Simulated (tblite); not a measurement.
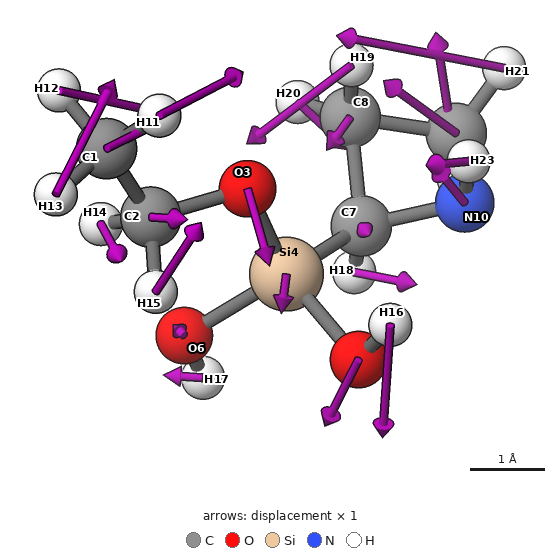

A relaxation of C5H13NO3Si. The starting structure is drawn; purple arrows show the displacements, at their true length. The two geometries are superimposed by the best rigid fit.

A ball-and-stick model, seen from a free direction.

Level of theory: GFN2-xTB geometry optimisation, gas phase (tblite). 

Atoms of which element are displaced furthest, and by how much?

Answer. Hydrogen: up to 2.91 Å, against 1.68 Å for carbon.

What did the optimiser do to the structure, and how much energy did it gain?

Answer. Over 287 geometry steps the energy falls by 43.2 kcal/mol. An H atom moves most after the best rigid fit: 2.91 Å. By element the largest moves are H 2.91 Å, C 1.68 Å, O 1.32 Å, N 0.96 Å, Si 0.56 Å. Some distances before and after: O–Si 1.741 → 1.632 Å, C–Si 1.835 → 1.912 Å, O–Si 1.691 → 1.623 Å, C–H 1.139 → 1.087 Å. Bond angles that change, for instance: C–O–Si 107.3° → 129.8°, Si–O–H 108.2° → 119.5°, H–C–H 117.2° → 108.7°. Among other motions, torsion angles change about C–O by about 100°, C–Si by about 65°, C–N by about 50°.

Cost: the GFN2-xTB geometry optimisation behind this (23 atoms in its input) took 3.8 s (wall time) on one thread of Intel Xeon at 2.7 GHz, with a peak memory of 0.18 GiB. The host was shared, so the time is rough.
